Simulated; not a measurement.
# Run report: HfH₂BrCl₃, molecular dynamics (part 1 of 5)

- system: HfH₂BrCl₃
- method: RKS PBE-D4/def2-SVP

It belongs to a series of runs on one base structure; here: dynamics from the highest image of the converged band. Figures and captions count atoms from 1; the log counts them from 0 in places.

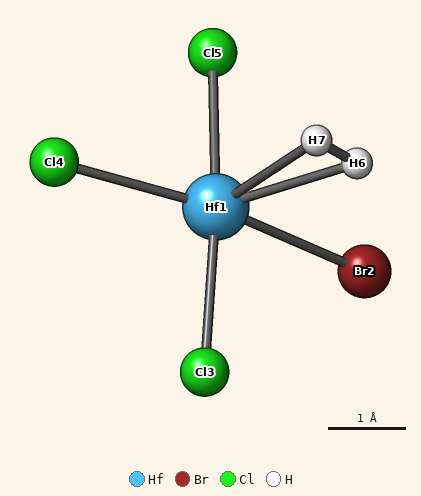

Figure 1. The starting structure (ball-and-stick view, seen at a tilt; atoms are numbered from 1 in the order of the input). Sticks mark near contacts.

Key numbers:

```tsv
quantity	value
outcome	finished
mean temperature over the second half	203 K
trajectory	200 steps, 100 fs
ensemble	nve
temperature in the input	300.0 K
time step	0.5 fs
potential energy (last step)	−108914.4553 eV
mean-field energy (last step)	−108914.1931 eV
largest force (length of the vector) (last step)	0.593 eV/Å
hardware	4 threads of Arm Neoverse N1, 16 GiB of memory available, shared host
wall time	10 min (CPU time 40 min)
peak memory	0.23 GiB
```

Notes:

So short a trajectory is not equilibrated.

Input:
```yaml
crystal:
  periodic: [false, false, false]
  atoms:
    - { symbol: Hf, position_ang: [-0.290271, 0.091971, -0.410318] }
    - { symbol: Br, position_ang: [2.043912, 0.220271, -1.431587] }
    - { symbol: Cl, position_ang: [-0.413196, -2.206675, -1.048274] }
    - { symbol: Cl, position_ang: [-2.629095, 0.075128, 0.057116] }
    - { symbol: Cl, position_ang: [-0.259627, 2.461572, -0.110576] }
    - { symbol: H, position_ang: [1.112622, -0.291161, 1.266112] }
    - { symbol: H, position_ang: [0.435556, -0.351107, 1.677527] }
basis:
  gaussian: { orbitals: def2-SVP }
hamiltonian:
  xc: pbe
  dispersion: d4
md:
  timestep: 0.5
  n_steps: 200
  ensemble: nve
  temperature: 300.0
  initial_velocities: maxwell_boltzmann
  seed: 7519
```

Command:
```bash
dft run input.yaml --threads 4 --pin off --max-ram 5120MiB --backend cpu --events-out ev --progress --plain --runs-dir out
```

The program's output:
```
Engine: dft, aarch64-unknown-linux-gnu
Functional definition: PBE
  parameter kappa = 0.804
  parameter beta = 0.06672455060314922
  exchange = pbe_x(kappa = kappa, mu = beta*pi^2/3)
  correlation = pbe_c(beta = beta)
1360 factors; their error is unknown
mean field evaluation 1: about -108912.7531 eV, gradient 2.4e1 eV
mean field evaluation 2: about -108899.8234 eV, gradient 7.5e1 eV
mean field evaluation 4: about -108914.2575 eV, gradient 4.6e0 eV
mean field evaluation 8: about -108914.3249 eV, gradient 1.3e-1 eV
mean field evaluation 16: about -108914.1842 eV, gradient 3.2e-4 eV
mean field -108914.18417823 eV, -4002.5224438644 hartree, gradient 4.9e-5 eV, S^2 0.000000; 0 other end points of the search recorded, 0 dependent functions left out
the calculation of the forces begins
reference -108914.18425332 eV, -4002.5224466241 hartree; 50, 50 occupied and 78, 78 virtual orbitals, 1360 factors
md step     0: t =     0.00 fs  T =   300.0 K  F+E_penalty+E_count = -108914.44500494 eV  E_kin = 0.193890 eV  conserved = -108914.25111494 eV  (29 SCF iters)
these checks for a lower state are left out or cut short: starts, cluster_reference, orbital_swaps, neighbouring_geometries, increment
1360 factors; their error is unknown
mean field -108914.18134458 eV, -4002.5223397297 hartree, gradient 1.1e-5 eV, S^2 0.000000; 0 other end points of the search recorded, 0 dependent functions left out
the calculation of the forces begins
reference -108914.18141964 eV, -4002.5223424882 hartree; 50, 50 occupied and 78, 78 virtual orbitals, 1360 factors
md step     1: t =     0.50 fs  T =   295.7 K  F+E_penalty+E_count = -108914.44211188 eV  E_kin = 0.191100 eV  conserved = -108914.25101196 eV  (33 SCF iters, 3 dispersion substeps)
[... from here on the SCF iterations and repeated set-up lines of each step are left out, up to the last step ...]
md step     2: t =     1.00 fs  T =   285.2 K  F+E_penalty+E_count = -108914.43510331 eV  E_kin = 0.184353 eV  conserved = -108914.25075062 eV  (33 SCF iters, 3 dispersion substeps)
md step     3: t =     1.50 fs  T =   274.5 K  F+E_penalty+E_count = -108914.42789517 eV  E_kin = 0.177413 eV  conserved = -108914.25048172 eV  (33 SCF iters, 3 dispersion substeps)
md step     4: t =     2.00 fs  T =   269.3 K  F+E_penalty+E_count = -108914.42446777 eV  E_kin = 0.174072 eV  conserved = -108914.25039540 eV  (33 SCF iters, 3 dispersion substeps)
md step     5: t =     2.50 fs  T =   271.6 K  F+E_penalty+E_count = -108914.42609891 eV  E_kin = 0.175545 eV  conserved = -108914.25055382 eV  (33 SCF iters, 3 dispersion substeps)
md step     6: t =     3.00 fs  T =   277.9 K  F+E_penalty+E_count = -108914.43045267 eV  E_kin = 0.179619 eV  conserved = -108914.25083322 eV  (32 SCF iters, 3 dispersion substeps)
md step     7: t =     3.50 fs  T =   282.1 K  F+E_penalty+E_count = -108914.43336247 eV  E_kin = 0.182321 eV  conserved = -108914.25104147 eV  (31 SCF iters, 3 dispersion substeps)
md step     8: t =     4.00 fs  T =   279.4 K  F+E_penalty+E_count = -108914.43166378 eV  E_kin = 0.180592 eV  conserved = -108914.25107137 eV  (33 SCF iters, 3 dispersion substeps)
md step     9: t =     4.50 fs  T =   269.1 K  F+E_penalty+E_count = -108914.42486180 eV  E_kin = 0.173920 eV  conserved = -108914.25094165 eV  (33 SCF iters, 3 dispersion substeps)
md step    10: t =     5.00 fs  T =   254.1 K  F+E_penalty+E_count = -108914.41493729 eV  E_kin = 0.164197 eV  conserved = -108914.25074064 eV  (33 SCF iters, 3 dispersion substeps)
md step    11: t =     5.50 fs  T =   239.0 K  F+E_penalty+E_count = -108914.40503210 eV  E_kin = 0.154473 eV  conserved = -108914.25055918 eV  (32 SCF iters, 3 dispersion substeps)
md step    12: t =     6.00 fs  T =   228.3 K  F+E_penalty+E_count = -108914.39801511 eV  E_kin = 0.147557 eV  conserved = -108914.25045795 eV  (33 SCF iters, 3 dispersion substeps)
md step    13: t =     6.50 fs  T =   224.4 K  F+E_penalty+E_count = -108914.39549050 eV  E_kin = 0.145026 eV  conserved = -108914.25046471 eV  (33 SCF iters, 3 dispersion substeps)
md step    14: t =     7.00 fs  T =   227.1 K  F+E_penalty+E_count = -108914.39735140 eV  E_kin = 0.146773 eV  conserved = -108914.25057822 eV  (32 SCF iters, 3 dispersion substeps)
md step    15: t =     7.50 fs  T =   233.7 K  F+E_penalty+E_count = -108914.40180401 eV  E_kin = 0.151035 eV  conserved = -108914.25076867 eV  (32 SCF iters, 3 dispersion substeps)
md step    16: t =     8.00 fs  T =   239.7 K  F+E_penalty+E_count = -108914.40586160 eV  E_kin = 0.154890 eV  conserved = -108914.25097190 eV  (33 SCF iters, 3 dispersion substeps)
md step    17: t =     8.50 fs  T =   240.3 K  F+E_penalty+E_count = -108914.40639127 eV  E_kin = 0.155297 eV  conserved = -108914.25109378 eV  (52 SCF iters, 3 dispersion substeps)
md step    18: t =     9.00 fs  T =   232.9 K  F+E_penalty+E_count = -108914.40159524 eV  E_kin = 0.150549 eV  conserved = -108914.25104655 eV  (32 SCF iters, 3 dispersion substeps)
md step    19: t =     9.50 fs  T =   218.9 K  F+E_penalty+E_count = -108914.39231748 eV  E_kin = 0.141501 eV  conserved = -108914.25081642 eV  (33 SCF iters, 3 dispersion substeps)
md step    20: t =    10.00 fs  T =   203.6 K  F+E_penalty+E_count = -108914.38213675 eV  E_kin = 0.131614 eV  conserved = -108914.25052248 eV  (33 SCF iters, 3 dispersion substeps)
md step    21: t =    10.50 fs  T =   193.6 K  F+E_penalty+E_count = -108914.37551034 eV  E_kin = 0.125146 eV  conserved = -108914.25036439 eV  (32 SCF iters, 3 dispersion substeps)
md step    22: t =    11.00 fs  T =   192.4 K  F+E_penalty+E_count = -108914.37480654 eV  E_kin = 0.124344 eV  conserved = -108914.25046210 eV  (32 SCF iters, 3 dispersion substeps)
md step    23: t =    11.50 fs  T =   197.8 K  F+E_penalty+E_count = -108914.37856267 eV  E_kin = 0.127823 eV  conserved = -108914.25073975 eV  (32 SCF iters, 3 dispersion substeps)
md step    24: t =    12.00 fs  T =   203.6 K  F+E_penalty+E_count = -108914.38257986 eV  E_kin = 0.131579 eV  conserved = -108914.25100054 eV  (32 SCF iters, 3 dispersion substeps)
md step    25: t =    12.50 fs  T =   203.8 K  F+E_penalty+E_count = -108914.38281997 eV  E_kin = 0.131724 eV  conserved = -108914.25109645 eV  (31 SCF iters, 3 dispersion substeps)
md step    26: t =    13.00 fs  T =   196.0 K  F+E_penalty+E_count = -108914.37768035 eV  E_kin = 0.126670 eV  conserved = -108914.25101076 eV  (33 SCF iters, 3 dispersion substeps)
md step    27: t =    13.50 fs  T =   181.9 K  F+E_penalty+E_count = -108914.36835679 eV  E_kin = 0.117537 eV  conserved = -108914.25082010 eV  (33 SCF iters, 3 dispersion substeps)
md step    28: t =    14.00 fs  T =   165.7 K  F+E_penalty+E_count = -108914.35774192 eV  E_kin = 0.107121 eV  conserved = -108914.25062116 eV  (32 SCF iters, 3 dispersion substeps)
md step    29: t =    14.50 fs  T =   152.3 K  F+E_penalty+E_count = -108914.34892716 eV  E_kin = 0.098441 eV  conserved = -108914.25048621 eV  (33 SCF iters, 3 dispersion substeps)
md step    30: t =    15.00 fs  T =   144.8 K  F+E_penalty+E_count = -108914.34403477 eV  E_kin = 0.093582 eV  conserved = -108914.25045269 eV  (33 SCF iters, 3 dispersion substeps)
md step    31: t =    15.50 fs  T =   144.0 K  F+E_penalty+E_count = -108914.34359431 eV  E_kin = 0.093066 eV  conserved = -108914.25052851 eV  (32 SCF iters, 3 dispersion substeps)
md step    32: t =    16.00 fs  T =   148.1 K  F+E_penalty+E_count = -108914.34640797 eV  E_kin = 0.095714 eV  conserved = -108914.25069437 eV  (33 SCF iters, 3 dispersion substeps)
md step    33: t =    16.50 fs  T =   153.1 K  F+E_penalty+E_count = -108914.34987090 eV  E_kin = 0.098971 eV  conserved = -108914.25089977 eV  (33 SCF iters, 3 dispersion substeps)
md step    34: t =    17.00 fs  T =   154.3 K  F+E_penalty+E_count = -108914.35080737 eV  E_kin = 0.099745 eV  conserved = -108914.25106189 eV  (33 SCF iters, 3 dispersion substeps)
md step    35: t =    17.50 fs  T =   148.1 K  F+E_penalty+E_count = -108914.34679942 eV  E_kin = 0.095713 eV  conserved = -108914.25108642 eV  (33 SCF iters, 3 dispersion substeps)
md step    36: t =    18.00 fs  T =   134.1 K  F+E_penalty+E_count = -108914.33762310 eV  E_kin = 0.086699 eV  conserved = -108914.25092369 eV  (33 SCF iters, 3 dispersion substeps)
md step    37: t =    18.50 fs  T =   116.5 K  F+E_penalty+E_count = -108914.32591541 eV  E_kin = 0.075279 eV  conserved = -108914.25063656 eV  (32 SCF iters, 3 dispersion substeps)
md step    38: t =    19.00 fs  T =   101.7 K  F+E_penalty+E_count = -108914.31612115 eV  E_kin = 0.065719 eV  conserved = -108914.25040169 eV  (32 SCF iters, 3 dispersion substeps)
md step    39: t =    19.50 fs  T =    95.0 K  F+E_penalty+E_count = -108914.31181673 eV  E_kin = 0.061430 eV  conserved = -108914.25038704 eV  (32 SCF iters, 3 dispersion substeps)
md step    40: t =    20.00 fs  T =    96.9 K  F+E_penalty+E_count = -108914.31323866 eV  E_kin = 0.062639 eV  conserved = -108914.25059944 eV  (33 SCF iters, 3 dispersion substeps)
md step    41: t =    20.50 fs  T =   102.6 K  F+E_penalty+E_count = -108914.31717550 eV  E_kin = 0.066297 eV  conserved = -108914.25087865 eV  (32 SCF iters, 3 dispersion substeps)
md step    42: t =    21.00 fs  T =   105.6 K  F+E_penalty+E_count = -108914.31930934 eV  E_kin = 0.068264 eV  conserved = -108914.25104542 eV  (32 SCF iters, 3 dispersion substeps)
md step    43: t =    21.50 fs  T =   102.0 K  F+E_penalty+E_count = -108914.31692152 eV  E_kin = 0.065892 eV  conserved = -108914.25102965 eV  (32 SCF iters, 3 dispersion substeps)
md step    44: t =    22.00 fs  T =    91.6 K  F+E_penalty+E_count = -108914.31005761 eV  E_kin = 0.059183 eV  conserved = -108914.25087505 eV  (33 SCF iters, 3 dispersion substeps)
md step    45: t =    22.50 fs  T =    77.8 K  F+E_penalty+E_count = -108914.30095936 eV  E_kin = 0.050285 eV  conserved = -108914.25067454 eV  (33 SCF iters, 3 dispersion substeps)
md step    46: t =    23.00 fs  T =    65.2 K  F+E_penalty+E_count = -108914.29267749 eV  E_kin = 0.042168 eV  conserved = -108914.25050985 eV  (33 SCF iters, 3 dispersion substeps)
md step    47: t =    23.50 fs  T =    57.8 K  F+E_penalty+E_count = -108914.28776681 eV  E_kin = 0.037336 eV  conserved = -108914.25043105 eV  (33 SCF iters, 3 dispersion substeps)
md step    48: t =    24.00 fs  T =    57.3 K  F+E_penalty+E_count = -108914.28745796 eV  E_kin = 0.037001 eV  conserved = -108914.25045686 eV  (33 SCF iters, 3 dispersion substeps)
md step    49: t =    24.50 fs  T =    63.1 K  F+E_penalty+E_count = -108914.29133983 eV  E_kin = 0.040760 eV  conserved = -108914.25057966 eV  (51 SCF iters, 3 dispersion substeps)
md step    50: t =    25.00 fs  T =    72.3 K  F+E_penalty+E_count = -108914.29748745 eV  E_kin = 0.046723 eV  conserved = -108914.25076404 eV  (33 SCF iters, 3 dispersion substeps)
md step    51: t =    25.50 fs  T =    80.6 K  F+E_penalty+E_count = -108914.30304657 eV  E_kin = 0.052102 eV  conserved = -108914.25094486 eV  (33 SCF iters, 3 dispersion substeps)
md step    52: t =    26.00 fs  T =    84.0 K  F+E_penalty+E_count = -108914.30529425 eV  E_kin = 0.054259 eV  conserved = -108914.25103537 eV  (33 SCF iters, 3 dispersion substeps)
md step    53: t =    26.50 fs  T =    80.5 K  F+E_penalty+E_count = -108914.30298936 eV  E_kin = 0.052025 eV  conserved = -108914.25096407 eV  (33 SCF iters, 3 dispersion substeps)
md step    54: t =    27.00 fs  T =    72.2 K  F+E_penalty+E_count = -108914.29740369 eV  E_kin = 0.046666 eV  conserved = -108914.25073763 eV  (33 SCF iters, 3 dispersion substeps)
md step    55: t =    27.50 fs  T =    64.4 K  F+E_penalty+E_count = -108914.29211291 eV  E_kin = 0.041634 eV  conserved = -108914.25047872 eV  (33 SCF iters, 3 dispersion substeps)
md step    56: t =    28.00 fs  T =    63.0 K  F+E_penalty+E_count = -108914.29108444 eV  E_kin = 0.040719 eV  conserved = -108914.25036513 eV  (33 SCF iters, 3 dispersion substeps)
md step    57: t =    28.50 fs  T =    70.5 K  F+E_penalty+E_count = -108914.29603848 eV  E_kin = 0.045554 eV  conserved = -108914.25048441 eV  (33 SCF iters, 3 dispersion substeps)
md step    58: t =    29.00 fs  T =    84.2 K  F+E_penalty+E_count = -108914.30517568 eV  E_kin = 0.054424 eV  conserved = -108914.25075126 eV  (32 SCF iters, 3 dispersion substeps)
md step    59: t =    29.50 fs  T =    98.2 K  F+E_penalty+E_count = -108914.31442298 eV  E_kin = 0.063435 eV  conserved = -108914.25098826 eV  (32 SCF iters, 3 dispersion substeps)
md step    60: t =    30.00 fs  T =   106.8 K  F+E_penalty+E_count = -108914.32006689 eV  E_kin = 0.068996 eV  conserved = -108914.25107128 eV  (32 SCF iters, 3 dispersion substeps)
md step    61: t =    30.50 fs  T =   107.8 K  F+E_penalty+E_count = -108914.32068253 eV  E_kin = 0.069691 eV  conserved = -108914.25099115 eV  (33 SCF iters, 3 dispersion substeps)
md step    62: t =    31.00 fs  T =   103.0 K  F+E_penalty+E_count = -108914.31737503 eV  E_kin = 0.066557 eV  conserved = -108914.25081761 eV  (33 SCF iters, 3 dispersion substeps)
md step    63: t =    31.50 fs  T =    96.2 K  F+E_penalty+E_count = -108914.31278351 eV  E_kin = 0.062149 eV  conserved = -108914.25063409 eV  (32 SCF iters, 3 dispersion substeps)
md step    64: t =    32.00 fs  T =    91.7 K  F+E_penalty+E_count = -108914.30977261 eV  E_kin = 0.059269 eV  conserved = -108914.25050384 eV  (33 SCF iters, 3 dispersion substeps)
md step    65: t =    32.50 fs  T =    92.8 K  F+E_penalty+E_count = -108914.31040474 eV  E_kin = 0.059945 eV  conserved = -108914.25046005 eV  (33 SCF iters, 3 dispersion substeps)
md step    66: t =    33.00 fs  T =   100.4 K  F+E_penalty+E_count = -108914.31537936 eV  E_kin = 0.064868 eV  conserved = -108914.25051118 eV  (33 SCF iters, 3 dispersion substeps)
md step    67: t =    33.50 fs  T =   113.3 K  F+E_penalty+E_count = -108914.32388720 eV  E_kin = 0.073243 eV  conserved = -108914.25064420 eV  (33 SCF iters, 3 dispersion substeps)
md step    68: t =    34.00 fs  T =   128.4 K  F+E_penalty+E_count = -108914.33382408 eV  E_kin = 0.083002 eV  conserved = -108914.25082249 eV  (33 SCF iters, 3 dispersion substeps)
md step    69: t =    34.50 fs  T =   141.4 K  F+E_penalty+E_count = -108914.34239585 eV  E_kin = 0.091413 eV  conserved = -108914.25098257 eV  (33 SCF iters, 3 dispersion substeps)
md step    70: t =    35.00 fs  T =   148.7 K  F+E_penalty+E_count = -108914.34714096 eV  E_kin = 0.096097 eV  conserved = -108914.25104432 eV  (33 SCF iters, 3 dispersion substeps)
md step    71: t =    35.50 fs  T =   148.9 K  F+E_penalty+E_count = -108914.34716392 eV  E_kin = 0.096214 eV  conserved = -108914.25094949 eV  (33 SCF iters, 3 dispersion substeps)
md step    72: t =    36.00 fs  T =   144.3 K  F+E_penalty+E_count = -108914.34396867 eV  E_kin = 0.093250 eV  conserved = -108914.25071856 eV  (32 SCF iters, 3 dispersion substeps)
md step    73: t =    36.50 fs  T =   140.2 K  F+E_penalty+E_count = -108914.34106251 eV  E_kin = 0.090585 eV  conserved = -108914.25047796 eV  (33 SCF iters, 3 dispersion substeps)
md step    74: t =    37.00 fs  T =   141.8 K  F+E_penalty+E_count = -108914.34203407 eV  E_kin = 0.091644 eV  conserved = -108914.25039019 eV  (33 SCF iters, 3 dispersion substeps)
md step    75: t =    37.50 fs  T =   151.1 K  F+E_penalty+E_count = -108914.34817270 eV  E_kin = 0.097652 eV  conserved = -108914.25052029 eV  (33 SCF iters, 3 dispersion substeps)
md step    76: t =    38.00 fs  T =   165.2 K  F+E_penalty+E_count = -108914.35753482 eV  E_kin = 0.106760 eV  conserved = -108914.25077497 eV  (33 SCF iters, 3 dispersion substeps)
md step    77: t =    38.50 fs  T =   178.4 K  F+E_penalty+E_count = -108914.36629841 eV  E_kin = 0.115309 eV  conserved = -108914.25098925 eV  (33 SCF iters, 3 dispersion substeps)
md step    78: t =    39.00 fs  T =   185.9 K  F+E_penalty+E_count = -108914.37120095 eV  E_kin = 0.120145 eV  conserved = -108914.25105599 eV  (32 SCF iters, 3 dispersion substeps)
md step    79: t =    39.50 fs  T =   186.0 K  F+E_penalty+E_count = -108914.37119306 eV  E_kin = 0.120219 eV  conserved = -108914.25097368 eV  (33 SCF iters, 3 dispersion substeps)
md step    80: t =    40.00 fs  T =   180.6 K  F+E_penalty+E_count = -108914.36753624 eV  E_kin = 0.116728 eV  conserved = -108914.25080867 eV  (33 SCF iters, 3 dispersion substeps)
md step    81: t =    40.50 fs  T =   173.6 K  F+E_penalty+E_count = -108914.36282508 eV  E_kin = 0.112187 eV  conserved = -108914.25063842 eV  (52 SCF iters, 3 dispersion substeps)
md step    82: t =    41.00 fs  T =   169.0 K  F+E_penalty+E_count = -108914.35976969 eV  E_kin = 0.109250 eV  conserved = -108914.25051928 eV  (33 SCF iters, 3 dispersion substeps)
md step    83: t =    41.50 fs  T =   169.9 K  F+E_penalty+E_count = -108914.36027950 eV  E_kin = 0.109800 eV  conserved = -108914.25047982 eV  (33 SCF iters, 3 dispersion substeps)
md step    84: t =    42.00 fs  T =   177.1 K  F+E_penalty+E_count = -108914.36499303 eV  E_kin = 0.114466 eV  conserved = -108914.25052723 eV  (33 SCF iters, 3 dispersion substeps)
md step    85: t =    42.50 fs  T =   189.6 K  F+E_penalty+E_count = -108914.37315935 eV  E_kin = 0.122508 eV  conserved = -108914.25065131 eV  (33 SCF iters, 3 dispersion substeps)
md step    86: t =    43.00 fs  T =   204.2 K  F+E_penalty+E_count = -108914.38279835 eV  E_kin = 0.131978 eV  conserved = -108914.25082040 eV  (33 SCF iters, 3 dispersion substeps)
md step    87: t =    43.50 fs  T =   217.0 K  F+E_penalty+E_count = -108914.39120915 eV  E_kin = 0.140232 eV  conserved = -108914.25097721 eV  (33 SCF iters, 3 dispersion substeps)
md step    88: t =    44.00 fs  T =   224.1 K  F+E_penalty+E_count = -108914.39589246 eV  E_kin = 0.144845 eV  conserved = -108914.25104765 eV  (33 SCF iters, 3 dispersion substeps)
md step    89: t =    44.50 fs  T =   223.9 K  F+E_penalty+E_count = -108914.39570942 eV  E_kin = 0.144735 eV  conserved = -108914.25097424 eV  (33 SCF iters, 3 dispersion substeps)
md step    90: t =    45.00 fs  T =   218.1 K  F+E_penalty+E_count = -108914.39172838 eV  E_kin = 0.140960 eV  conserved = -108914.25076807 eV  (33 SCF iters, 3 dispersion substeps)
md step    91: t =    45.50 fs  T =   211.1 K  F+E_penalty+E_count = -108914.38699628 eV  E_kin = 0.136458 eV  conserved = -108914.25053798 eV  (33 SCF iters, 3 dispersion substeps)
md step    92: t =    46.00 fs  T =   208.0 K  F+E_penalty+E_count = -108914.38489221 eV  E_kin = 0.134457 eV  conserved = -108914.25043562 eV  (32 SCF iters, 3 dispersion substeps)
md step    93: t =    46.50 fs  T =   211.0 K  F+E_penalty+E_count = -108914.38691388 eV  E_kin = 0.136379 eV  conserved = -108914.25053450 eV  (33 SCF iters, 3 dispersion substeps)
md step    94: t =    47.00 fs  T =   217.9 K  F+E_penalty+E_count = -108914.39161866 eV  E_kin = 0.140856 eV  conserved = -108914.25076240 eV  (33 SCF iters, 3 dispersion substeps)
md step    95: t =    47.50 fs  T =   223.9 K  F+E_penalty+E_count = -108914.39565691 eV  E_kin = 0.144689 eV  conserved = -108914.25096792 eV  (33 SCF iters, 3 dispersion substeps)
md step    96: t =    48.00 fs  T =   224.3 K  F+E_penalty+E_count = -108914.39598262 eV  E_kin = 0.144941 eV  conserved = -108914.25104130 eV  (33 SCF iters, 3 dispersion substeps)
md step    97: t =    48.50 fs  T =   217.5 K  F+E_penalty+E_count = -108914.39151670 eV  E_kin = 0.140547 eV  conserved = -108914.25096977 eV  (33 SCF iters, 3 dispersion substeps)
md step    98: t =    49.00 fs  T =   205.1 K  F+E_penalty+E_count = -108914.38339572 eV  E_kin = 0.132585 eV  conserved = -108914.25081084 eV  (33 SCF iters, 3 dispersion substeps)
md step    99: t =    49.50 fs  T =   191.1 K  F+E_penalty+E_count = -108914.37413107 eV  E_kin = 0.123492 eV  conserved = -108914.25063930 eV  (32 SCF iters, 3 dispersion substeps)
md step   100: t =    50.00 fs  T =   179.4 K  F+E_penalty+E_count = -108914.36644430 eV  E_kin = 0.115930 eV  conserved = -108914.25051473 eV  (33 SCF iters, 3 dispersion substeps)
md step   101: t =    50.50 fs  T =   173.1 K  F+E_penalty+E_count = -108914.36231659 eV  E_kin = 0.111846 eV  conserved = -108914.25047085 eV  (33 SCF iters, 3 dispersion substeps)
```
